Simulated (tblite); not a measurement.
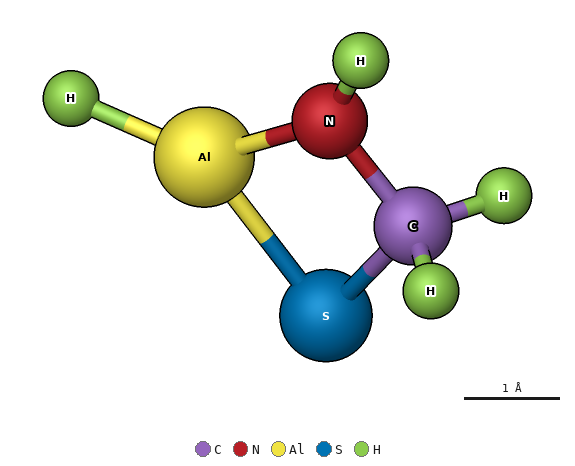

**Figure 1.** The input geometry (ball-and-stick view, seen at a tilt). Sticks mark near contacts. Bond lengths as drawn: Al–H 1.57 Å, Al–N 1.76 Å, Al–S 2.17 Å, C–H 1.09 Å, C–N 1.45 Å, C–S 1.85 Å and H–N 1.00 Å.

Energy and gradient calculation, with input and output: CH4AlNS

System: CH4AlNS, SMILES C1[NH][AlH][S]1.
Method: GFN1-xTB, R-SCC (tblite 0.8.0).

The geometry comes from this level: PBE0-D4/def2-TZVP.

Input (calc.py)
```python
"""GFN1-xTB energy and gradient"""
import json
import numpy as np
from tblite.interface import Calculator
from tblite.interface import symbols_to_numbers

geometry = """
C     -0.384000     0.821900    -0.401500
N      0.729200     0.248000     0.333700
Al     0.162000    -1.422800     0.377400
S     -1.523200    -0.604000    -0.724800
H     -0.095100     1.244800    -1.368800
H     -0.941200     1.572400     0.168100
H      1.466300     0.874500     0.606000
H      0.678200    -2.791900     0.954000
"""
lines = [l.split() for l in geometry.strip().splitlines()]
symbols = [l[0] for l in lines]
numbers = np.array(symbols_to_numbers(symbols))
positions = np.array([l[1:4] for l in lines], float) / 0.529177210903

calc = Calculator("GFN1-xTB", numbers, positions, charge=0, uhf=0)
calc.set("verbosity", 0)
calc.set("accuracy", 0.1)
res = calc.singlepoint()

print(f"Energy: {res.get('energy') * 27.211386:.8f} eV")
eps = np.atleast_2d(res.get("orbital-energies")) * 27.211386
occ = np.atleast_2d(res.get("orbital-occupations"))
filled = occ.sum(axis=0) if eps.shape[0] == 1 else occ[0]
homo = np.nonzero(filled > 0.5)[0].max()
print(f"HOMO {eps[0, homo]:.4f} eV")
if homo + 1 < eps.shape[1]:
    print(f"LUMO {eps[0, homo + 1]:.4f} eV, gap {eps[0, homo + 1] - eps[0, homo]:.4f} eV")
mu = res.get("dipole") * 2.541746
print(f"Dipole moment: {np.linalg.norm(mu):.4f} D, components " + " ".join(f"{c:.4f}" for c in mu))
q = res.get("charges")
g = res.get("gradient")
print("atom     charge      dE/dx        dE/dy        dE/dz   (Eh/bohr)")
for i, s in enumerate(symbols):
    print(f"{s:<2}{i + 1:<3} {q[i]:9.4f} {g[i, 0]:12.7f} {g[i, 1]:12.7f} {g[i, 2]:12.7f}")
print(f"gradient norm {np.linalg.norm(g):.6f} Eh/bohr")
out = {k: np.asarray(res.get(k)).tolist() for k in ("energy", "gradient", "charges", "dipole", "orbital-energies", "orbital-occupations")}
out.update(symbols=symbols, positions=(positions * 0.529177210903).tolist())
json.dump(out, open("results.json", "w"))
```

Launched with:
```bash
python calc.py
```

Output
```
Energy: -339.26546293 eV
HOMO -10.1671 eV
LUMO -6.2591 eV, gap 3.9079 eV
Dipole moment: 2.1912 D, components 1.8997 0.5899 0.9189
atom     charge      dE/dx        dE/dy        dE/dz   (Eh/bohr)
C 1      0.1686    0.0113960   -0.0044504    0.0071766
N 2     -0.5347   -0.0116242    0.0065785   -0.0078033
Al3      0.4148    0.0135107    0.0177164    0.0036522
S 4     -0.1921   -0.0086544    0.0036535   -0.0055418
H 5      0.0126   -0.0016943   -0.0028529   -0.0008197
H 6      0.0126   -0.0021195   -0.0026600   -0.0000581
H 7      0.2091   -0.0008867   -0.0105570    0.0017640
H 8     -0.0909    0.0000724   -0.0074282    0.0016300
gradient norm 0.035576 Eh/bohr
```

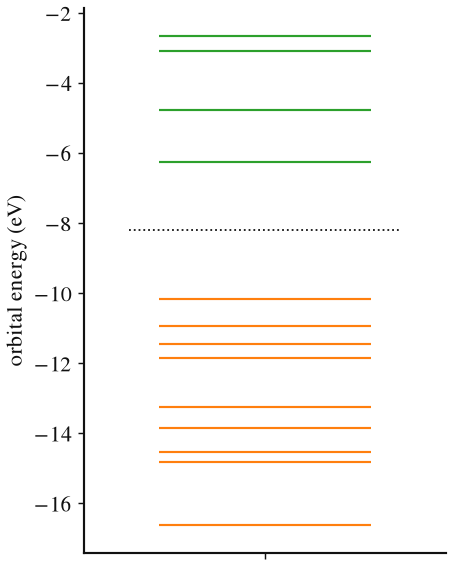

**Figure 2.** Orbital energies near the frontier; the dotted line parts filled from empty levels, and levels within 0.02 eV of each other stand side by side. Highest filled −10.17 eV, lowest empty −6.26 eV, 3.91 eV apart.

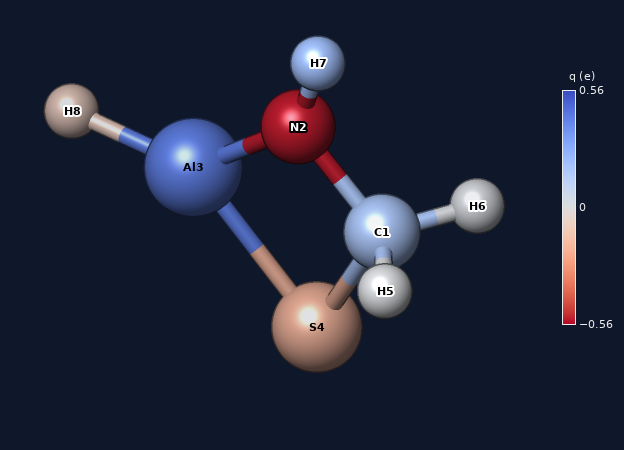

**Figure 3.** Mulliken charges, as the colour of each atom (ball-and-stick view, seen at a tilt; atoms are numbered from 1 in the order of the input). By element: C +0.17, N −0.53, Al +0.41, S −0.19 and H −0.09 to +0.21 e.

Results in brief

- outcome: converged
- total energy: −12.467776 hartree
- basis functions: 34
- largest force: 1.161 eV/Å
- HOMO: −10.17 eV
- LUMO: −6.26 eV
- dipole moment: 2.19 D
- hardware: 1 thread of Intel Xeon @ 2.70GHz, 189 GiB of memory available, shared host
- peak memory: 0.067 GiB

The tblite run behind this (8 atoms in its input) took 0.2 s (wall time) on one thread of Intel Xeon at 2.7 GHz. The machine was shared with other jobs, which can slow a run.
